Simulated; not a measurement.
**Geometry relaxation of IrP (part 1 of 2)**

The run: geometry relaxation of IrP (P6/mmm, 2 atoms in the cell). Method and program: DFT PBE, scalar-relativistic, plane waves, PAW, no spin polarisation.

The structure was made by a generator, so it may or may not be a known phase. Figures and captions count atoms from 1; the log counts them from 0 in places.

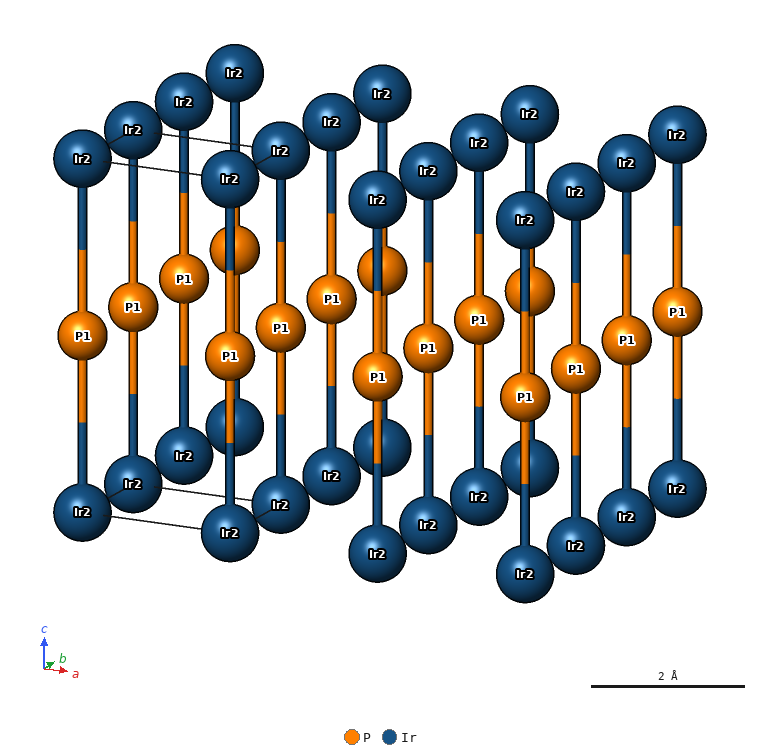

Figure 1. The input geometry (ball-and-stick view of the cell of the calculation, repeated 3 × 3 × 1, seen slightly off an axis; atoms are numbered from 1 in the order of the input). An atom can appear more than once, as a periodic image. Near neighbours in the periodic cell (some may lie outside the picture): P has 2 Ir at 2.35 Å; Ir has 2 P at 2.35 Å.

Input file
```yaml
crystal:
  lattice:
    - [2.7089057559, 0.0, 0.0]
    - [-1.354452878, 2.3459812011, 0.0]
    - [0.0, 0.0, 4.7003856105]
  atoms:
    - { symbol: P, position: [0.0, 0.0, 0.5] }
    - { symbol: Ir, position: [0.0, 0.0, 0.0] }
basis:
  ecutwfc: 420
kpoints:
  mp_grid: { grid: [24, 24, 12] }
hamiltonian:
  xc: pbe
scf:
  occupations: { method: gaussian, width: 0.1 }
output:
  forces: true
  stress: true
  eigenvalues: true
  write_density: true
  write_potential: true
  elf: true
  volumetric_format: npy
relax:
  adjacent_minimum: "off"
  f_tol: 0.01
  max_steps: 80
  cell: { stress_tol: 0.05 }
```

Hardware: 1 thread of Arm Neoverse N1, 98 GiB of memory available, shared host.

Launched with:
```bash
dft run input.yaml --threads 1 --pin off --max-ram 2560MiB --backend cpu --events-out ev --progress --plain --runs-dir out
```

Output
```
Engine: dft, aarch64-unknown-linux-gnu
Pseudopotentials: kind: paw
Pseudopotential: P, paw, valence charge 5, recommended cutoff 420 eV (normal), P.paw
Pseudopotential: Ir, paw, valence charge 17, recommended cutoff 420 eV (normal), Ir.paw
Functional definition: PBE
  parameter kappa = 0.804
  parameter beta = 0.06672455060314922
  exchange = pbe_x(kappa = kappa, mu = beta*pi^2/3)
  correlation = pbe_c(beta = beta)
Crystal: 2 atoms, lattice volume = 29.871 Å³
Basis set: ecut = 420 eV, 597 PW (Γ), exchange–correlation on 40×40×64 points (8 copies of the dense FFT grid, shifted against one another)
Bands: 15, of which v1, the nominal top of the filled ones, is band 11 counted from 1 (10 counted from 0)
Symmetry: 24 space group operations
Space group: P6/mmm (ITA 191), of the structure as read, at distance tolerance 3.1e-5 Å
k-points: 427 of 6912
Non-local potential: P, projectors of the file, l = 0: 2, l = 1: 2, l = 2: 2
Non-local potential: Ir, projectors of the file, l = 0: 3, l = 1: 2, l = 2: 2, l = 3: 1
PAW form: soft (Blöchl's): semilocal exchange-correlation on the pseudo side does not see the compensation charge
PAW one-centre angular grid: P, 110 points (default); XC on 64 Gauss nodes
PAW one-centre angular grid: Ir, 590 points (default); XC on 64 Gauss nodes
Initial density: superposition of atomic densities (neutral atoms: chi_scale 0, normalization atom), corrected by the library's trained network
Initial wavefunctions: pseudopotential atomic-orbital guess
Functional: x = pbe(κ = 0.804, μ = 0.2195149727645171), c = pbe(β = 0.06672455060314922)
SCF iter   1: F=—  HF=-12690.651011 eV  |F-HF|=—  |Δ(HF+E_count)|=         —  Δρ=5.78e-3  dr2=5.57e-3  ethr=1.77e-3  ⟨swp⟩=5.6  Hψ=35378  notcnv=0
preconditioner: auto → none  [metal: Δε(μ)=0.002 eV  Ē_g=9.025 eV  σ=0.100 eV  W_gap=0.01  n_scr=2 (ndim 8)  ℏωp=25.4 eV  f_vac=0.000  D(μ)=1.39/eV (n_scr^D=10)  sad-step TF]
SCF iter   2: F=—  HF=-12690.651228 eV  |F-HF|=—  |Δ(HF+E_count)|=   2.17e-4  Δρ=3.35e-3  dr2=4.07e-3  ethr=2.53e-5  ⟨swp⟩=1.4  Hψ=10213  notcnv=0
SCF iter   3: F=—  HF=-12690.650775 eV  |F-HF|=—  |Δ(HF+E_count)|=   4.54e-4  Δρ=4.05e-4  dr2=2.26e-5  ethr=1.85e-5  ⟨swp⟩=1.0  Hψ=6450  notcnv=0
SCF iter   4: F=—  HF=-12690.650772 eV  |F-HF|=—  |Δ(HF+E_count)|=   2.85e-6  Δρ=7.63e-5  dr2=1.73e-6  ethr=1.03e-7  ⟨swp⟩=2.1  Hψ=9392  notcnv=0
SCF iter   5: F=—  HF=-12690.650772 eV  |F-HF|=—  |Δ(HF+E_count)|=   2.22e-9  Δρ=2.27e-5  dr2=1.18e-7  ethr=7.89e-9  ⟨swp⟩=2.6  Hψ=10962  notcnv=0
SCF iter   6: F=-12690.650772 eV  HF=-12690.650772 eV  |F-HF|=1.35e-10  |Δ(HF+E_count)|=   3.80e-8  Δρ=2.50e-6  dr2=9.46e-10  ethr=4.55e-10  ⟨swp⟩=8.6  Hψ=40163  notcnv=0
SCF 1 converged in 6 iterations: F = -12690.650772 eV  dr2 = 9.46e-10
  greatest PAW one-centre occupation: 1.000 electrons in one spin orbital (limit 2), on the Ir atom at site 1 (counted from 0), in its partial waves of l = 0
relax step   1: F+E_penalty+E_count = -12690.65077194 eV  Δ(F+E_penalty+E_count) = +0.000e0 eV  max|allowed force component| = 8.217e-33 eV/Å  Δτ_max = 0.0000 Å  P = +0.557 GPa  Ω = 29.871 Å³  (6 SCF iters, dr2 threshold 1.00e-7 eV, accepted)
Crystal: 2 atoms, lattice volume = 30.375 Å³
Initial density: handed on by an earlier stage of this run
Initial wavefunctions: those handed on with the density
iter 1 solved again at ethr=7.55e-6 eV; its pass at ethr=3.10e-3 eV (dr2=1.66e-3 eV) is discarded
SCF iter   1: F=—  HF=-12690.666878 eV  |F-HF|=—  |Δ(HF+E_count)|=         —  Δρ=2.53e-3  dr2=1.58e-3  ethr=7.55e-6  ⟨swp⟩=1.8  Hψ=42783  notcnv=0
preconditioner: auto → none  [metal: Δε(μ)=0.002 eV  Ē_g=8.949 eV  σ=0.100 eV  W_gap=0.01  n_scr=2 (ndim 8)  ℏωp=25.2 eV  f_vac=0.000  D(μ)=1.17/eV (n_scr^D=2)]
SCF iter   2: F=—  HF=-12690.666423 eV  |F-HF|=—  |Δ(HF+E_count)|=   4.55e-4  Δρ=1.04e-3  dr2=1.74e-4  ethr=7.17e-6  ⟨swp⟩=1.9  Hψ=8432  notcnv=0
SCF iter   3: F=—  HF=-12690.666387 eV  |F-HF|=—  |Δ(HF+E_count)|=   3.64e-5  Δρ=1.96e-4  dr2=3.33e-6  ethr=7.93e-7  ⟨swp⟩=2.5  Hψ=8858  notcnv=0
iter 4 did not close the SCF: its close was put off for the readings that it lacked (scf_convergence_deferred on its scf_iter line)
SCF iter   4: F=-12690.666388 eV  HF=-12690.666388 eV  |F-HF|=9.21e-9  |Δ(HF+E_count)|=   1.45e-6  Δρ=3.69e-5  dr2=1.53e-7  ethr=1.51e-8  ⟨swp⟩=2.4  Hψ=10453  notcnv=0
iter 5 did not close the SCF: its close was put off for the readings that it lacked (scf_convergence_deferred on its scf_iter line)
SCF iter   5: F=-12690.666388 eV  HF=-12690.666388 eV  |F-HF|=6.17e-10  |Δ(HF+E_count)|=   2.38e-8  Δρ=6.16e-6  dr2=4.90e-9  ethr=6.95e-10  ⟨swp⟩=2.5  Hψ=10477  notcnv=0
SCF iter   6: F=-12690.666388 eV  HF=-12690.666388 eV  |F-HF|=7.28e-12  |Δ(HF+E_count)|=   1.25e-9  Δρ=8.11e-7  dr2=1.01e-10  ethr=2.23e-11  ⟨swp⟩=5.7  Hψ=38756  notcnv=0
SCF 2 converged in 6 iterations: F = -12690.666388 eV  dr2 = 1.01e-10
relax step   2: F+E_penalty+E_count = -12690.66638824 eV  Δ(F+E_penalty+E_count) = -1.562e-2 eV  max|allowed force component| = 7.313e-31 eV/Å  Δτ_max = 0.0000 Å  P = -1.938 GPa  Ω = 30.375 Å³  energy of the carried Pulay correction = -1.686e-4 eV  (6 SCF iters, dr2 threshold 2.00e-7 eV, accepted)
Crystal: 2 atoms, lattice volume = 29.632 Å³
Basis set: ecut = 420 eV, 573 PW (Γ), exchange–correlation on 40×40×64 points (8 copies of the dense FFT grid, shifted against one another)
iter 1 solved again at ethr=2.91e-5 eV; its pass at ethr=3.10e-3 eV (dr2=6.40e-3 eV) is discarded
SCF iter   1: F=—  HF=-12690.654507 eV  |F-HF|=—  |Δ(HF+E_count)|=         —  Δρ=5.08e-3  dr2=6.46e-3  ethr=2.91e-5  ⟨swp⟩=1.0  Hψ=45599  notcnv=0
preconditioner: auto → none  [metal: Δε(μ)=0.002 eV  Ē_g=9.184 eV  σ=0.100 eV  W_gap=0.01  n_scr=2 (ndim 8)  ℏωp=25.5 eV  f_vac=0.000  D(μ)=0.96/eV (n_scr^D=2)]
SCF iter   2: F=—  HF=-12690.652410 eV  |F-HF|=—  |Δ(HF+E_count)|=   2.10e-3  Δρ=1.96e-3  dr2=7.64e-4  ethr=2.91e-5  ⟨swp⟩=1.8  Hψ=8098  notcnv=0
SCF iter   3: F=—  HF=-12690.652176 eV  |F-HF|=—  |Δ(HF+E_count)|=   2.34e-4  Δρ=2.63e-4  dr2=8.99e-6  ethr=3.47e-6  ⟨swp⟩=2.1  Hψ=8395  notcnv=0
SCF iter   4: F=—  HF=-12690.652165 eV  |F-HF|=—  |Δ(HF+E_count)|=   1.09e-5  Δρ=3.30e-5  dr2=1.05e-7  ethr=4.09e-8  ⟨swp⟩=2.1  Hψ=8132  notcnv=0
iter 5 did not close the SCF: its close was put off for the readings that it lacked (scf_convergence_deferred on its scf_iter line)
SCF iter   5: F=-12690.652165 eV  HF=-12690.652165 eV  |F-HF|=3.90e-9  |Δ(HF+E_count)|=   3.53e-8  Δρ=6.98e-6  dr2=9.06e-9  ethr=4.78e-10  ⟨swp⟩=2.1  Hψ=10760  notcnv=0
SCF iter   6: F=-12690.652165 eV  HF=-12690.652165 eV  |F-HF|=1.84e-10  |Δ(HF+E_count)|=  1.18e-10  Δρ=1.67e-6  dr2=2.19e-10  ethr=4.12e-11  ⟨swp⟩=6.0  Hψ=39390  notcnv=0
SCF 3 converged in 6 iterations: F = -12690.652165 eV  dr2 = 2.19e-10
relax step   3: F+E_penalty+E_count = -12690.65216533 eV  Δ(F+E_penalty+E_count) = +1.422e-2 eV  max|allowed force component| = 2.465e-32 eV/Å  Δτ_max = 0.0000 Å  P = +5.367 GPa  Ω = 29.632 Å³  energy of the carried Pulay correction = +9.859e-5 eV  (6 SCF iters, dr2 threshold 2.00e-7 eV, rejected (line search))
Crystal: 2 atoms, lattice volume = 30.188 Å³
Basis set: ecut = 420 eV, 585 PW (Γ), exchange–correlation on 40×40×64 points (8 copies of the dense FFT grid, shifted against one another)
iter 1 solved again at ethr=1.70e-5 eV; its pass at ethr=3.10e-3 eV (dr2=3.73e-3 eV) is discarded
SCF iter   1: F=—  HF=-12690.671212 eV  |F-HF|=—  |Δ(HF+E_count)|=         —  Δρ=3.73e-3  dr2=3.81e-3  ethr=1.70e-5  ⟨swp⟩=1.5  Hψ=43531  notcnv=0
preconditioner: auto → none  [metal: Δε(μ)=0.019 eV  Ē_g=9.000 eV  σ=0.100 eV  W_gap=0.11  n_scr=2 (ndim 8)  ℏωp=25.3 eV  f_vac=0.000  D(μ)=1.09/eV (n_scr^D=2)]
SCF iter   2: F=—  HF=-12690.670043 eV  |F-HF|=—  |Δ(HF+E_count)|=   1.17e-3  Δρ=1.40e-3  dr2=4.31e-4  ethr=1.70e-5  ⟨swp⟩=1.6  Hψ=7644  notcnv=0
SCF iter   3: F=—  HF=-12690.669922 eV  |F-HF|=—  |Δ(HF+E_count)|=   1.21e-4  Δρ=2.10e-4  dr2=7.68e-6  ethr=1.96e-6  ⟨swp⟩=2.2  Hψ=8527  notcnv=0
SCF iter   4: F=—  HF=-12690.669907 eV  |F-HF|=—  |Δ(HF+E_count)|=   1.50e-5  Δρ=2.49e-5  dr2=6.61e-8  ethr=3.49e-8  ⟨swp⟩=2.0  Hψ=7780  notcnv=0
SCF iter   5: F=—  HF=-12690.669907 eV  |F-HF|=—  |Δ(HF+E_count)|=   3.30e-8  Δρ=5.91e-6  dr2=7.01e-9  ethr=3.01e-10  ⟨swp⟩=2.1  Hψ=10654  notcnv=0
SCF iter   6: F=—  HF=-12690.669907 eV  |F-HF|=—  |Δ(HF+E_count)|=  2.55e-10  Δρ=1.47e-6  dr2=2.28e-10  ethr=3.19e-11  ⟨swp⟩=2.5  Hψ=10217  notcnv=0
SCF iter   7: F=-12690.669907 eV  HF=-12690.669907 eV  |F-HF|=3.64e-12  |Δ(HF+E_count)|=  2.11e-10  Δρ=1.50e-7  dr2=1.99e-12  ethr=1.00e-12  ⟨swp⟩=6.7  Hψ=31458  notcnv=0
SCF 4 converged in 7 iterations: F = -12690.669907 eV  dr2 = 1.99e-12
relax step   4: F+E_penalty+E_count = -12690.66990724 eV  Δ(F+E_penalty+E_count) = -3.519e-3 eV  max|allowed force component| = 5.752e-32 eV/Å  Δτ_max = 0.0000 Å  P = -0.189 GPa  Ω = 30.188 Å³  energy of the carried Pulay correction = -1.016e-4 eV  (7 SCF iters, accepted)
Crystal: 2 atoms, lattice volume = 30.174 Å³
iter 1 solved again at ethr=3.39e-8 eV; its pass at ethr=3.10e-3 eV (dr2=7.46e-6 eV) is discarded
SCF iter   1: F=—  HF=-12690.669983 eV  |F-HF|=—  |Δ(HF+E_count)|=         —  Δρ=2.28e-4  dr2=1.29e-5  ethr=3.39e-8  ⟨swp⟩=2.4  Hψ=39832  notcnv=0
preconditioner: auto → none  [metal: Δε(μ)=0.011 eV  Ē_g=9.008 eV  σ=0.100 eV  W_gap=0.06  n_scr=2 (ndim 8)  ℏωp=25.3 eV  f_vac=0.000  D(μ)=1.08/eV (n_scr^D=2)]
SCF iter   2: F=—  HF=-12690.669966 eV  |F-HF|=—  |Δ(HF+E_count)|=   1.69e-5  Δρ=9.03e-5  dr2=1.51e-6  ethr=3.39e-8  ⟨swp⟩=2.1  Hψ=8747  notcnv=0
iter 3 did not close the SCF: its close was put off for the readings that it lacked (scf_convergence_deferred on its scf_iter line)
SCF iter   3: F=-12690.669965 eV  HF=-12690.669965 eV  |F-HF|=1.40e-8  |Δ(HF+E_count)|=   4.28e-7  Δρ=1.34e-5  dr2=2.74e-8  ethr=6.88e-9  ⟨swp⟩=2.2  Hψ=8380  notcnv=0
iter 4 did not close the SCF: its close was put off for the readings that it lacked (scf_convergence_deferred on its scf_iter line)
SCF iter   4: F=-12690.669965 eV  HF=-12690.669965 eV  |F-HF|=2.18e-11  |Δ(HF+E_count)|=   1.81e-9  Δρ=1.99e-6  dr2=3.60e-10  ethr=1.24e-10  ⟨swp⟩=2.0  Hψ=7805  notcnv=0
iter 5 did not close the SCF: its close was put off for the readings that it lacked (scf_convergence_deferred on its scf_iter line)
SCF iter   5: F=-12690.669965 eV  HF=-12690.669965 eV  |F-HF|=5.46e-12  |Δ(HF+E_count)|=  6.00e-11  Δρ=3.35e-7  dr2=1.84e-11  ethr=1.64e-12  ⟨swp⟩=2.2  Hψ=10851  notcnv=0
SCF iter   6: F=-12690.669965 eV  HF=-12690.669965 eV  |F-HF|=1.82e-12  |Δ(HF+E_count)|=  5.46e-12  Δρ=9.61e-8  dr2=7.48e-13  ethr=1.00e-12  ⟨swp⟩=5.0  Hψ=30492  notcnv=0
SCF 5 converged in 6 iterations: F = -12690.669965 eV  dr2 = 7.48e-13
relax step   5: F+E_penalty+E_count = -12690.66996530 eV  Δ(F+E_penalty+E_count) = -5.806e-5 eV  max|allowed force component| = 1.438e-30 eV/Å  Δτ_max = 0.0000 Å  P = -0.001 GPa  Ω = 30.174 Å³  energy of the carried Pulay correction = -9.628e-5 eV  (6 SCF iters, dr2 threshold 2.00e-7 eV, accepted)
Initial wavefunctions: pseudopotential atomic-orbital guess (no wavefunctions were taken with the density)
iter 1 solved again at ethr=9.58e-8 eV; its pass at ethr=3.10e-3 eV (dr2=2.11e-5 eV) is discarded
```

Time and hardware: the PBE cell relaxation behind this (2 atoms in its input) took 2 min of wall time on one thread of Arm Neoverse N1. The machine was shared with other jobs. The program was a development build.
